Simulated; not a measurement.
# GeS and GeSe: how the bands change down the column

GeS and GeSe in single layers of one structure, both from a PBE calculation by the program. They differ in one element alone, S and Se, which stand in one column of the periodic table. Each panel has its zero at its own valence-band top.

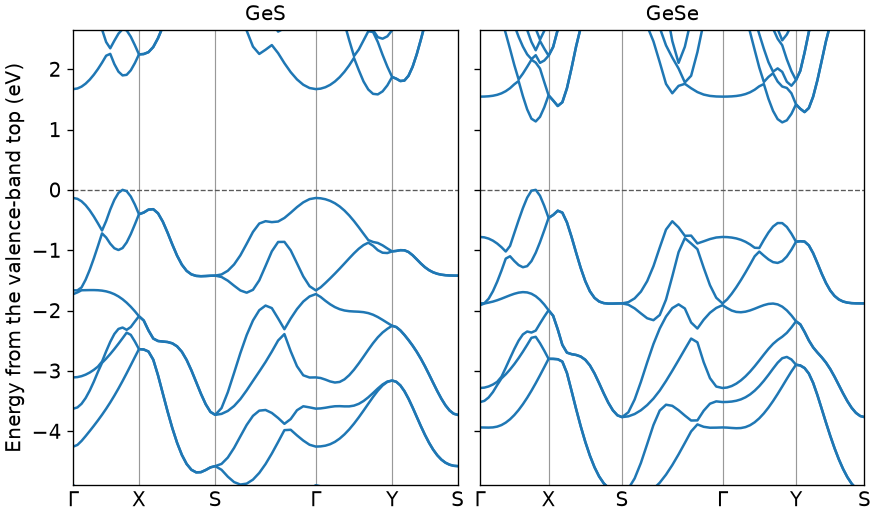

| compound | a (Å) | gap on the path (eV) | kind | valence top | conduction bottom |
| --- | --- | --- | --- | --- | --- |
| GeS | 4.28 | 1.58 | indirect | between X and Γ (about 25 % of the way from X) | between Y and Γ (about 19 % of the way from Y) |
| GeSe | 4.25 | 1.12 | indirect | between X and Γ (about 19 % of the way from X) | between Y and Γ (about 19 % of the way from Y) |

From GeS to GeSe the gap falls, from 1.58 to 1.12 eV. Both gaps are indirect on this path. Spin–orbit coupling is left out, which matters most for the heaviest of them.

Run times and hardware (SCF, bands and DOS, PBE-D3(BJ), 4 atoms, k-mesh 10×12×1, cutoff 420 eV), on shared hosts:

| formula | hardware | wall time |
| --- | --- | --- |
| GeS | 2 threads of Arm Neoverse V2 | 28 s |
| GeSe | 2 threads of AMD EPYC 7R13 (Zen 3) | 32 s |
